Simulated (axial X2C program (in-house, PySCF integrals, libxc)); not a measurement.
# RaCd⁻: relativistic diatomic calculation

- system: RaCd⁻, single determinant with M_S = 1/2 and |Λ| = 1.
- method: HF, spin-free X2C-1e, Ra dyall-av2z, Cd dyall-av2z (cores contracted) (axial X2C program (in-house, PySCF integrals, libxc))

## The input
```
{"zs": [88, 48], "q": -1, "bas": ["dyall-av2z", "dyall-av2z"], "levels": ["PBE0", "HF", "BLYP", "BHandHLYP"], "cc": false, "r0": 3.37, "npts": 10, "nst": 2, "ntry": 6}
```

The line is the task of a batch: nuclear charges, charge, bases, the levels to run, a first guess of the distance and further settings. This report covers HF without spin-orbit coupling. The log is that of the reference distance 3.858 Å.

The run was one of a batch that the task file lists, launched with:
```bash
python <driver script> task.json out
```

## The program's output
```
spin-free X2C-1e  HF
basis functions 249  fitting functions 1420  grid points 5810
iter        total energy     max residual
   1     -30566.234101389     7.15e-01
   2     -30566.282121154     1.06e-02
   3     -30566.283489665     1.55e-02
   4     -30566.283810516     4.15e-03
   5     -30566.284038040     4.91e-03
   6     -30566.284329226     9.41e-03
   7     -30566.284497014     5.93e-03
   8     -30566.284622153     8.52e-04
   9     -30566.284687175     2.84e-03
  10     -30566.284719830     2.19e-03
  11     -30566.284735199     4.15e-04
  12     -30566.284743214     7.51e-04
  13     -30566.284747825     8.49e-04
  14     -30566.284750431     3.09e-04
  15     -30566.284751987     1.96e-04
  16     -30566.284752960     3.68e-04
  17     -30566.284753442     2.05e-04
  18     -30566.284753625     3.48e-05
  19     -30566.284753696     7.25e-05
  20     -30566.284753729     5.94e-05
  21     -30566.284753744     1.13e-05
  22     -30566.284753751     1.64e-05
  23     -30566.284753755     1.84e-05
  24     -30566.284753756     6.81e-06
  25     -30566.284753757     8.82e-07
converged
one-electron -42870.87329837  Coulomb 12319.67375389  exact exchange -594.46430180  xc functional 0.00000000  nuclear repulsion 579.37909252
```

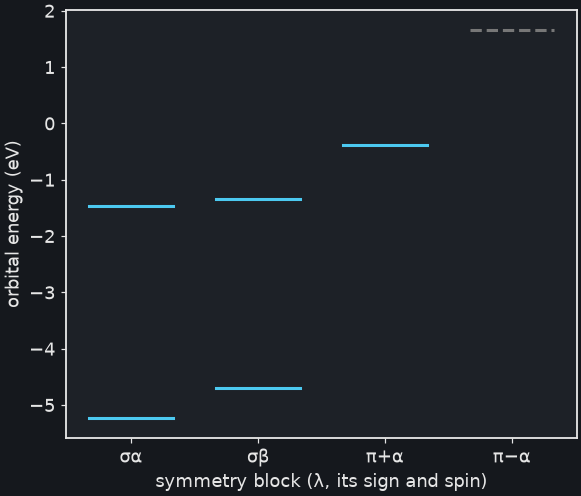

*Orbital energies near the frontier at 3.86 Å, filled (solid) and empty (dashed); a label such as π−α means λ = −1 and α spin.*

The highest filled orbital (π+α; 53 % Cd p, 33 % Ra p) lies at −0.39 eV, the lowest empty one (π−α; 99 % Ra p) at 1.66 eV.

## Outcome

```
                    quantity                                                                 value
                     outcome                           not converged in a step after the SCF shown
largest ⟨S²⟩ along the curve                                                                  1.03
                    hardware  1 thread of Arm Neoverse N1, 54 GiB of memory available, shared host
                   wall time                                                                  13 s
                 peak memory                                                              0.63 GiB
```

## What went wrong

The SCF whose log is shown converged, but a later step did not. The run therefore gave no full result. Hartree–Fock lacks correlation, so it usually binds too weakly. ⟨S²⟩ reaches 1.03 where a pure state of this multiplicity has 0.75, so the determinant is spin-contaminated.
